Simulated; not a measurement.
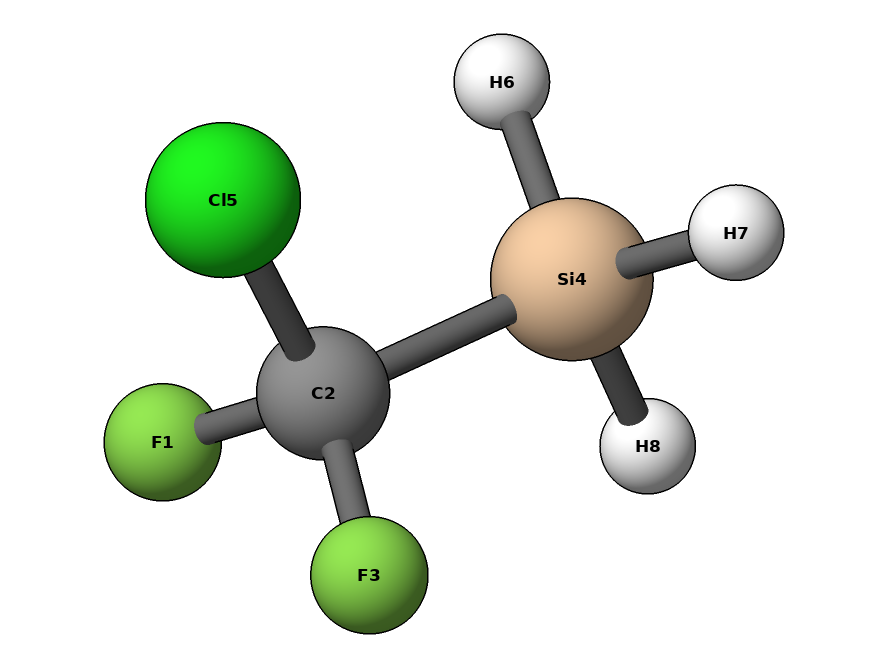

The questions are on Mulliken charges. The computed structure is the end point of a PBE0-D4/def2-TZVP optimisation. No frequency run is at hand to confirm it as a minimum. Method: RKS PBE-D4/def2-TZVPP.

List the Mulliken charges.

| atom | value (e) |
| --- | --- |
| F1 | −0.12 |
| C2 | 0.26 |
| F3 | −0.12 |
| Si4 | 0.16 |
| Cl5 | −0.10 |
| H6 | −0.02 |
| H7 | −0.02 |
| H8 | −0.03 |

Mulliken values depend strongly on the basis set and can even reverse the polarity of a bond.

Time and hardware: the PBE-D4/def2-TZVPP single point behind this (8 atoms in its input) needed 1.9 s on 4 threads of Arm Neoverse V1. The host was shared, so the time is rough. The program was a development build.
